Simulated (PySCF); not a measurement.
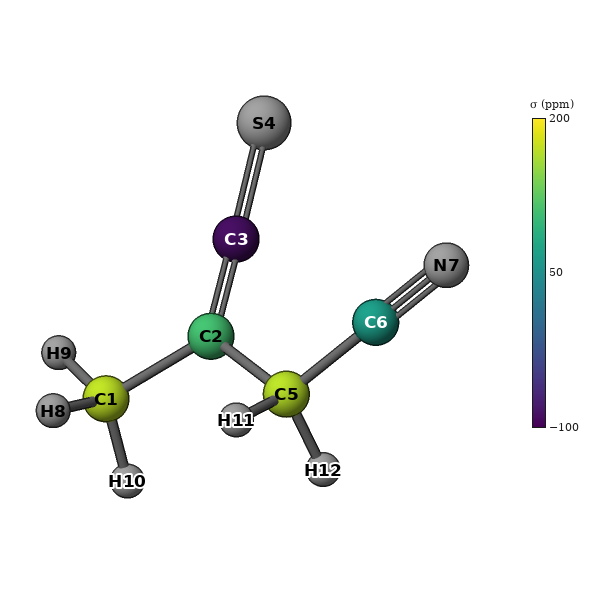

Atoms are coloured by their isotropic NMR shieldings (C only, the others grey). Geometry: an end point of a reaction path computed with GFN2-xTB. Level of theory: GIAO PBE0/pcSseg-1 NMR shielding, non-relativistic, gas phase (PySCF 2.14.0).

Q: Which C atom is the most shielded (lowest chemical shift)?

A: C1 (170.2 ppm).

Q: Which C atom is the least shielded (highest chemical shift)?

A: C3 (−87.5 ppm).

Q: How wide is the range of C shifts?

A: 257.7 ppm.

Give the isotropic NMR shieldings of the C atoms atom by atom.

```
atom  σ (ppm)
  C1    170.2
  C2    110.0
  C3    −87.5
  C5    167.8
  C6     66.8
```

Cost: the PBE0/pcSseg-1 NMR shielding run behind this (12 atoms in its input) took 23 s of wall time on one thread (processor not recorded).
